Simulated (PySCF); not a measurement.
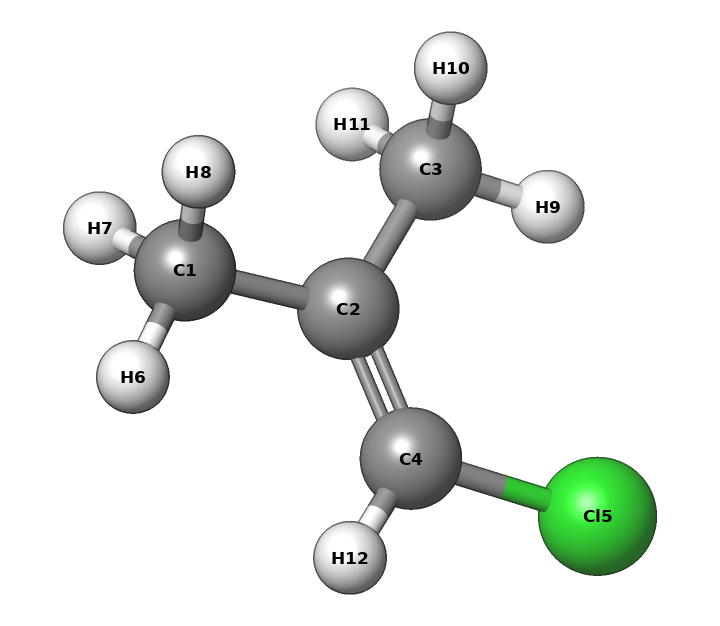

Computed geometry: GFN2-xTB optimisation. No frequency run is at hand to confirm it as a minimum. Level of theory: delta-SCF UKS SCAN, pcX-2 on the ionised atom, pcseg-1 elsewhere, spin-free X2C (PySCF 2.14.0).

Give the core-electron binding energies (to vacuum; p and d levels without spin–orbit splitting) of C1 1s, C2 1s, C3 1s, C4 1s, Cl5 1s, Cl5 2p.

```tsv
atom	level	binding energy (eV)
C1	1s	290.9
C2	1s	290.7
C3	1s	290.8
C4	1s	291.3
Cl5	1s	2828.6
Cl5	2p	206.5
```

Cost: the PySCF run behind this (12 atoms in its input) took 37 s on one thread (processor not recorded).
